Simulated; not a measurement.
**Single-point calculation, with input and output: Sc2As**

Sc2As (F-43m, 3 atoms in the cell), computed with DFT PBE, scalar-relativistic, plane waves, PAW, spin-polarised.

The structure was made by a generator, so it may or may not be a known phase. Figures and captions count atoms from 1; the log counts them from 0 in places.

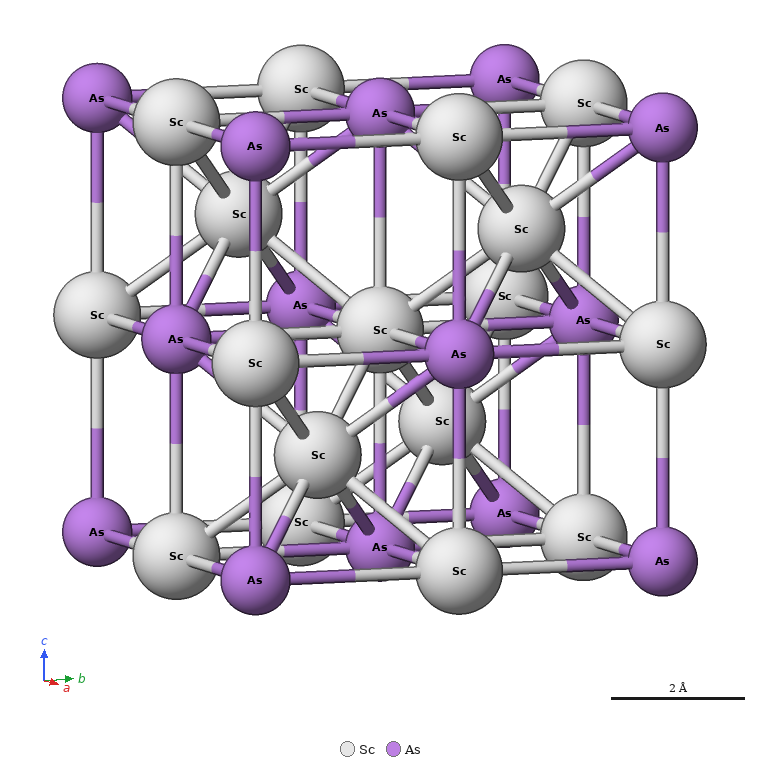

Figure 1. The input geometry (ball-and-stick view of the cell 4 times as large as that of the calculation, set on its symmetry axes, seen slightly off an axis). An atom can appear more than once, as a periodic image. Near neighbours in the periodic cell (some may lie outside the picture): Sc has 4 As at 2.85 Å and 4 Sc at 2.85 Å; Sc has 6 As at 3.29 Å and 4 Sc at 2.85 Å; As has 10 Sc at 2.85 to 3.29 Å.

The input:
```yaml
crystal:
  lattice:
    - [0.0, 3.285432867, 3.285432867]
    - [3.285432867, 0.0, 3.285432867]
    - [3.285432867, 3.285432867, 0.0]
  atoms:
    - { symbol: Sc, position: [0.25, 0.25, 0.25], spin: 1.0 }
    - { symbol: Sc, position: [0.5, 0.5, 0.5], spin: 1.0 }
    - { symbol: As, position: [0.0, 0.0, 0.0] }
basis:
  ecutwfc: 420
kpoints:
  mp_grid: { grid: [4, 4, 4] }
hamiltonian:
  xc: pbe
scf:
  occupations: { method: gaussian, width: 0.1 }
  lower_state_search: "off"
output:
  forces: true
  stress: true
  eigenvalues: true
  populations: true
magnetization:
  spin_polarized: true
```

Run on 1 thread of Intel Xeon @ 2.80GHz (Skylake/Cascade Lake), 24 GiB of memory available, shared host.

Command:
```bash
dft run input.yaml --threads 1 --pin off --max-ram 2560MiB --backend cpu --events-out ev --progress --plain --runs-dir out
```

The program's output:
```
Engine: dft, x86_64-unknown-linux-gnu
Pseudopotentials: kind: paw
Pseudopotential: Sc, paw, valence charge 11, recommended cutoff 420 eV (normal), Sc.paw
Pseudopotential: As, paw, valence charge 15, recommended cutoff 420 eV (normal), As.paw
Functional definition: PBE
  parameter kappa = 0.804
  parameter beta = 0.06672455060314922
  exchange = pbe_x(kappa = kappa, mu = beta*pi^2/3)
  correlation = pbe_c(beta = beta)
Crystal: 3 atoms, lattice volume = 70.926 Å³
Basis set: ecut = 420 eV, 1411 PW (Γ), exchange–correlation on 64×64×64 points (8 copies of the dense FFT grid, shifted against one another)
Bands: 24, of which v1, the nominal top of the filled ones, is band 19 counted from 1 (18 counted from 0)
Symmetry: 24 space group operations
Space group: F-43m (ITA 216), of the structure as read, at distance tolerance 4.1e-5 Å
Magnetic group: BNS 216.74 (UNI 1576), of the structure as read, at distance tolerance 4.1e-5 Å
k-points: 8 of 64 (time reversal used)
Non-local potential: Sc, projectors of the file, l = 0: 3, l = 1: 2, l = 2: 3, l = 3: 1
Non-local potential: As, projectors of the file, l = 0: 2, l = 1: 2, l = 2: 3, l = 3: 1
PAW form: soft (Blöchl's): semilocal exchange-correlation on the pseudo side does not see the compensation charge
PAW one-centre angular grid: Sc, 590 points (default); XC on 64 Gauss nodes
PAW one-centre angular grid: As, 590 points (default); XC on 64 Gauss nodes
Initial density: superposition of atomic densities (chi_scale 0.1, normalization cell, long waves kept (reshape's long-wave potential 0.00 eV rms))
Starting moments: Σ|m| = 2 μB on 2 of 3 sites
Initial wavefunctions: pseudopotential atomic-orbital guess
Functional: x = pbe(κ = 0.804, μ = 0.2195149727645171), c = pbe(β = 0.06672455060314922)
SCF iter   1: F=—  HF=-9128.301815 eV  |F-HF|=—  |Δ(HF+E_count)|=         —  Δρ=3.57e-2 (↑2.62e-2 ↓3.57e-2)  dr2=4.06e0  dr2_m=1.42e-1  M=2.265 μB ∫|m|=2.321 μB  β_m=0.30  ethr=3.10e-3  ⟨swp⟩=4.2  Hψ=1319  notcnv=0
preconditioner: auto → Kerker (q_TF=auto, 2.448 Å⁻¹)  [metal: Δε(μ)=0.047 eV  Ē_g=4.336 eV  σ=0.100 eV  W_gap=0.26  n_scr=14 (ndim 8)  ℏωp=14.6 eV  f_vac=0.000  D(μ)=5.92/eV (n_scr^D=64)]
spin=Collinear: Kerker preconditioning applied to the charge; magnetization (m = ρ↑ − ρ↓) channel mixes plain (no charge-response kernel on spin).
SCF iter   2: F=—  HF=-9127.821220 eV  |F-HF|=—  |Δ(HF+E_count)|=   4.81e-1  Δρ=2.22e-2 (↑1.66e-2 ↓2.22e-2)  dr2=1.28e0  dr2_m=9.97e-2  M=2.326 μB ∫|m|=2.376 μB  β_m=0.30  ethr=3.10e-3  ⟨swp⟩=2.0  Hψ=608  notcnv=0  defer=6
SCF iter   3: F=—  HF=-9127.628424 eV  |F-HF|=—  |Δ(HF+E_count)|=   1.93e-1  Δρ=1.28e-2 (↑1.28e-2 ↓1.17e-2)  dr2=1.77e-1  dr2_m=7.54e-2  M=2.255 μB ∫|m|=2.309 μB  β_m=0.30  ethr=3.10e-3  ⟨swp⟩=2.4  Hψ=538  notcnv=0  defer=6
SCF iter   4: F=—  HF=-9127.639499 eV  |F-HF|=—  |Δ(HF+E_count)|=   1.11e-2  Δρ=1.08e-2 (↑1.08e-2 ↓7.28e-3)  dr2=6.77e-2  dr2_m=4.43e-2  M=2.289 μB ∫|m|=2.349 μB  β_m=0.30  ethr=4.77e-4  ⟨swp⟩=2.1  Hψ=591  notcnv=0  defer=7
SCF iter   5: F=—  HF=-9127.653741 eV  |F-HF|=—  |Δ(HF+E_count)|=   1.42e-2  Δρ=6.35e-3 (↑6.08e-3 ↓6.35e-3)  dr2=1.27e-2  dr2_m=2.31e-2  M=2.332 μB ∫|m|=2.398 μB  β_m=0.30  ethr=1.83e-4  ⟨swp⟩=2.0  Hψ=722  notcnv=0  defer=7
SCF iter   6: F=—  HF=-9127.668402 eV  |F-HF|=—  |Δ(HF+E_count)|=   1.47e-2  Δρ=4.78e-3 (↑4.20e-3 ↓4.78e-3)  dr2=6.57e-3  dr2_m=1.20e-2  M=2.381 μB ∫|m|=2.456 μB  β_m=0.30  ethr=3.43e-5  ⟨swp⟩=2.4  Hψ=641  notcnv=0  defer=7
SCF iter   7: F=—  HF=-9127.680568 eV  |F-HF|=—  |Δ(HF+E_count)|=   1.22e-2  Δρ=3.42e-3 (↑3.42e-3 ↓3.16e-3)  dr2=1.99e-3  dr2_m=6.55e-3  M=2.402 μB ∫|m|=2.484 μB  β_m=0.30  ethr=1.77e-5  ⟨swp⟩=2.0  Hψ=738  notcnv=0  defer=7
SCF iter   8: F=—  HF=-9127.686914 eV  |F-HF|=—  |Δ(HF+E_count)|=   6.35e-3  Δρ=2.70e-3 (↑2.70e-3 ↓2.34e-3)  dr2=1.30e-3  dr2_m=3.96e-3  M=2.443 μB ∫|m|=2.532 μB  β_m=1.00  ethr=5.39e-6  ⟨swp⟩=2.0  Hψ=673  notcnv=0  defer=7
SCF iter   9: F=—  HF=-9127.701398 eV  |F-HF|=—  |Δ(HF+E_count)|=   1.45e-2  Δρ=2.35e-3 (↑2.35e-3 ↓1.50e-3)  dr2=3.87e-3  dr2_m=1.98e-3  M=2.578 μB ∫|m|=2.687 μB  β_m=1.00  ethr=3.50e-6  ⟨swp⟩=2.1  Hψ=727  notcnv=0  defer=7
SCF iter  10: F=—  HF=-9127.705824 eV  |F-HF|=—  |Δ(HF+E_count)|=   4.43e-3  Δρ=2.04e-3 (↑2.04e-3 ↓1.23e-3)  dr2=5.23e-3  dr2_m=1.06e-3  M=2.670 μB ∫|m|=2.792 μB  β_m=1.00  ethr=3.50e-6  ⟨swp⟩=2.1  Hψ=576  notcnv=0  defer=7
SCF iter  11: F=—  HF=-9127.707771 eV  |F-HF|=—  |Δ(HF+E_count)|=   1.95e-3  Δρ=2.02e-3 (↑2.02e-3 ↓1.08e-3)  dr2=8.05e-3  dr2_m=5.06e-4  M=2.724 μB ∫|m|=2.856 μB  β_m=1.00  ethr=3.50e-6  ⟨swp⟩=2.0  Hψ=469  notcnv=0  defer=7
SCF iter  12: F=—  HF=-9127.708326 eV  |F-HF|=—  |Δ(HF+E_count)|=   5.55e-4  Δρ=1.76e-3 (↑1.76e-3 ↓1.14e-3)  dr2=7.65e-3  dr2_m=2.01e-4  M=2.750 μB ∫|m|=2.889 μB  β_m=1.00  ethr=3.50e-6  ⟨swp⟩=2.0  Hψ=455  notcnv=0  defer=7
SCF iter  13: F=—  HF=-9127.710042 eV  |F-HF|=—  |Δ(HF+E_count)|=   1.72e-3  Δρ=2.75e-3 (↑2.75e-3 ↓1.49e-3)  dr2=1.82e-2  dr2_m=3.51e-4  M=2.770 μB ∫|m|=2.913 μB  β_m=0.30  ethr=3.50e-6  ⟨swp⟩=2.8  Hψ=638  notcnv=0  defer=7
Mixer restart at iter 13: flushing history
spin-set hold released at iteration 13 (site moments contracting): the magnetisation degrees of freedom join the quasi-Newton model from the next iteration; the mixer history was flushed
SCF iter  14: F=—  HF=-9127.708248 eV  |F-HF|=—  |Δ(HF+E_count)|=   1.79e-3  Δρ=1.28e-3 (↑1.28e-3 ↓1.13e-3)  dr2=4.25e-3  dr2_m=1.31e-4  M=2.764 μB ∫|m|=2.907 μB  β_m=0.41  ethr=3.50e-6  ⟨swp⟩=2.0  Hψ=689  notcnv=0  defer=7
SCF iter  15: F=—  HF=-9127.708002 eV  |F-HF|=—  |Δ(HF+E_count)|=   2.46e-4  Δρ=7.58e-4 (↑7.58e-4 ↓6.52e-4)  dr2=9.82e-4  dr2_m=1.11e-4  M=2.762 μB ∫|m|=2.905 μB  β_m=0.66  ethr=3.50e-6  ⟨swp⟩=2.0  Hψ=489  notcnv=0  defer=7
SCF iter  16: F=—  HF=-9127.708072 eV  |F-HF|=—  |Δ(HF+E_count)|=   7.00e-5  Δρ=1.65e-4 (↑1.65e-4 ↓1.47e-4)  dr2=1.07e-4  dr2_m=2.56e-6  M=2.764 μB ∫|m|=2.907 μB  β_m=0.81  ethr=2.65e-6  ⟨swp⟩=2.1  Hψ=463  notcnv=0  defer=7
SCF iter  17: F=—  HF=-9127.708080 eV  |F-HF|=—  |Δ(HF+E_count)|=   8.27e-6  Δρ=8.95e-5 (↑8.95e-5 ↓5.30e-5)  dr2=1.51e-5  dr2_m=1.56e-6  M=2.764 μB ∫|m|=2.908 μB  β_m=0.91  ethr=2.88e-7  ⟨swp⟩=1.9  Hψ=458  notcnv=0  defer=7
SCF iter  18: F=—  HF=-9127.708086 eV  |F-HF|=—  |Δ(HF+E_count)|=   6.65e-6  Δρ=2.23e-5 (↑2.23e-5 ↓2.14e-5)  dr2=2.33e-6  dr2_m=2.12e-8  M=2.764 μB ∫|m|=2.908 μB  β_m=0.86  ethr=4.09e-8  ⟨swp⟩=2.0  Hψ=659  notcnv=0  defer=7
SCF iter  19: F=—  HF=-9127.708087 eV  |F-HF|=—  |Δ(HF+E_count)|=   2.97e-7  Δρ=1.68e-5 (↑1.68e-5 ↓1.27e-5)  dr2=6.65e-7  dr2_m=4.50e-8  M=2.764 μB ∫|m|=2.907 μB  β_m=0.90  ethr=6.30e-9  ⟨swp⟩=2.0  Hψ=652  notcnv=0  defer=7
SCF iter  20: F=—  HF=-9127.708087 eV  |F-HF|=—  |Δ(HF+E_count)|=   5.24e-7  Δρ=1.46e-5 (↑1.46e-5 ↓4.88e-6)  dr2=3.02e-7  dr2_m=3.23e-8  M=2.763 μB ∫|m|=2.907 μB  β_m=0.95  ethr=1.80e-9  ⟨swp⟩=2.0  Hψ=650  notcnv=0  defer=7
SCF iter  21: F=-9127.708087 eV  HF=-9127.708087 eV  |F-HF|=3.36e-9  |Δ(HF+E_count)|=   5.49e-8  Δρ=1.47e-6 (↑1.47e-6 ↓8.68e-7)  dr2=3.45e-9  dr2_m=3.54e-10  M=2.763 μB ∫|m|=2.907 μB  ethr=2.70e-10  ⟨swp⟩=4.2  Hψ=1372  notcnv=0
the search or the solves at the SCF's close seem to have found levels that the self-consistency loop had missed (the run counts 1). By its estimate they hold under 1e-12 electrons; where the run keeps them, the occupations were computed again with them
SCF 1 converged in 21 iterations: F = -9127.708087 eV  dr2 = 3.45e-9
  greatest PAW one-centre occupation: 0.999 electrons in one spin orbital (limit 2), on the As atom at site 2 (counted from 0), in its partial waves of l = 2
```

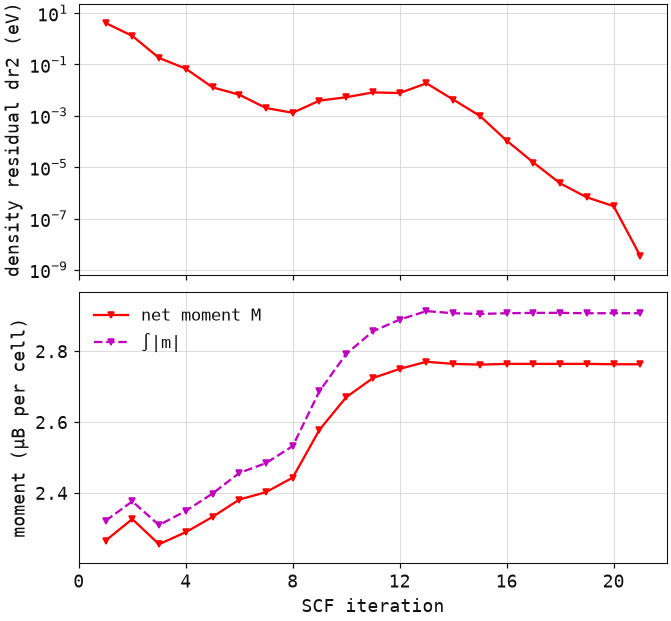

Figure 2. Convergence of the self-consistent field: density residual dr2 and magnetic moment against the SCF iteration. The residual falls unevenly and jumps up by a factor of two or more 2 times on the way down. The net moment goes from 2.3 to 2.8 μB per cell.

```
SCF converged after 21 iterations
Magnetization: 2.7632 μB (19.8816 up, 17.1184 down)
Absolute magnetization: 2.9038 μB (∫|ρ↑−ρ↓|, with the PAW one-centre terms)
Spin contamination: 0.0178 ħ² per cell (⟨S²⟩ above its minimum at these occupations)
Per-site moments (μB) at R_I (Å): [(0.860753892669275, 1.1736731841657655), (1.0097185885145947, 1.1736731841657655), (-0.06144688375245463, 1.1736731841657655)]
Free energy (F): -9127.708087 eV
Harris-Foulkes:  -9127.708087 eV  (|F-HF|=3.36e-9)
Internal energy: -9127.679835 eV  (E = F + TS)
E sigma→0 (E₀):  -9127.693961 eV
Entropy (-TS):   -0.028253 eV (-9.418 meV/atom)
Fermi energy:    9.911073 eV
--- Per-component energies (eV) ---
  E_band       = -566.100128
  E_kinetic    = 630.548092
  E_local      = -3604.665461  (includes V_loc(G=0)·N_el)
  E_nonlocal   = -497.268112
  E_hartree    = 1625.279792
  E_xc         = -288.716597
  E_vxc        = -338.858947  (∫ρ·V_xc dr)
  E_paw        = -3750.132045  (= ΣΔE_a)
  E_vpaw       = -6.415914  (= ΣTr[D̂ρ^β])
  E_aug_tail   = 0.000027  (compensation charges beyond the density's cutoff)
  E_ewald      = -3242.725531
  E_smearing   = -0.028253  (= −TS)
  E_closure    = 0.000000  (closes the sum)
  Σ components = -9127.708087   (vs F -9127.708087, Δ=0.00e0)
--- Forces (eV/Å), atoms counted from 1 ---
  atom   1  Sc    -0.00000000     0.00000000    -0.00000000
  atom   2  Sc     0.00000000    -0.00000000    -0.00000000
  atom   3  As     0.00000000    -0.00000000    -0.00000000
  max |Σ_I F_I| component: 2.10e-16 eV/Å
--- Stress (GPa, compression-positive) ---
        0.592733       0.000000      -0.000000
        0.000000       0.592733       0.000000
       -0.000000       0.000000       0.592733
  P = ⅓ Tr σ = 0.5927 GPa (5.927 kbar)
--- Band table (eV; the first three rows and the last of 16) ---
  k-point 0 ↑: bands = ["-40.0304", "-39.6340", "-25.7196", "-25.7196", "-25.7196", "-25.7165", "-25.7165", "-18.8088", "-18.8088", "-18.8088", "-18.3121", "-18.3121", "-18.3121", "-1.4158", "7.3599", "7.3599", "7.3599", "9.1870", "9.2700", "9.2700", "9.9398", "9.9398", "9.9398", "13.2283"]
  k-point 1 ↑: bands = ["-40.0204", "-39.6441", "-25.7195", "-25.7195", "-25.7192", "-25.7165", "-25.7165", "-18.8274", "-18.8274", "-18.8107", "-18.3192", "-18.2936", "-18.2936", "-1.1311", "5.9258", "7.0975", "7.0975", "9.5083", "9.7310", "9.7310", "10.1028", "10.1028", "10.9942", "13.0198"]
  k-point 2 ↑: bands = ["-40.0099", "-39.6549", "-25.7194", "-25.7194", "-25.7188", "-25.7165", "-25.7165", "-18.8448", "-18.8448", "-18.8146", "-18.3240", "-18.2763", "-18.2763", "-0.8135", "5.0511", "6.9140", "6.9140", "9.6405", "9.7076", "9.7076", "11.0538", "11.0538", "11.1595", "12.3144"]
  k-point 7 ↓: bands = ["-39.1633", "-38.9556", "-25.7311", "-25.7310", "-25.7305", "-25.7265", "-25.7265", "-18.0392", "-18.0378", "-17.8523", "-17.6723", "-17.4865", "-17.4827", "-0.7580", "6.4714", "6.5750", "7.0745", "10.0540", "10.9972", "11.1519", "11.1825", "11.4717", "12.1797", "12.7811"]
--- Löwdin populations: 3 sites ---
  site symbol       q [e]    m [muB]
     0     Sc     10.5894     1.2458
     1     Sc     10.5747     1.5408
     2     As     15.6867    -0.1172
  spilling = 0.004032 (of n_electrons = 37.000000)
```

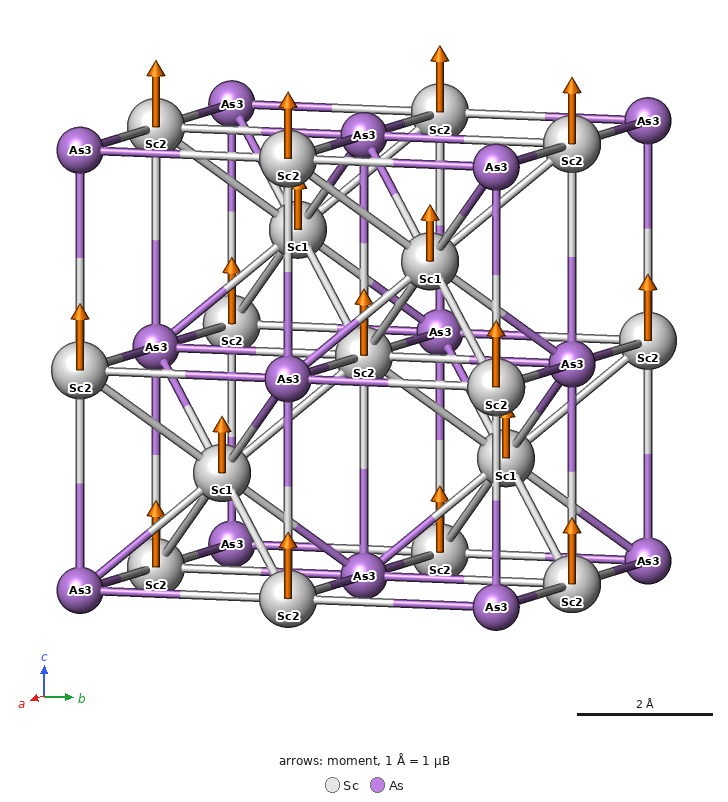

Figure 3. Magnetic moments of the sites as orange arrows (ball-and-stick view of the cell 4 times as large as that of the calculation, set on its symmetry axes, seen slightly off an axis; atoms are numbered from 1 in the order of the input); small moments hardly show. The run is collinear, so the axis drawn is arbitrary. Site moments: Sc2 (1.01 μB); Sc1 (0.86 μB); As3 (−0.06 μB). They are counted near the atoms and needn't add up to the moment of the cell.

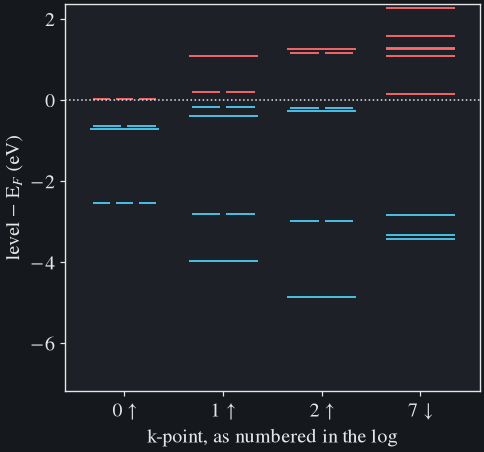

Figure 4. Kohn–Sham levels near the Fermi level (dotted) at the few k-points that the log prints; levels within 0.02 eV of each other stand side by side. The system is metallic on the full mesh.

Results in brief:

- outcome: converged
- space group (tolerance 0.01 Å): F-43m (216)
- electrons treated: 37
- free energy: −9127.7081 eV
- Fermi energy: 9.911 eV
- gap on the k-point mesh: none (metallic)
- net moment of the cell: 2.76 μB
- integrated absolute moment: 2.90 μB
- pressure: 0.59 GPa
- largest force (length of the vector): under 0.001 eV/Å
- wall time: 4.5 s
- peak memory: 0.4 GiB
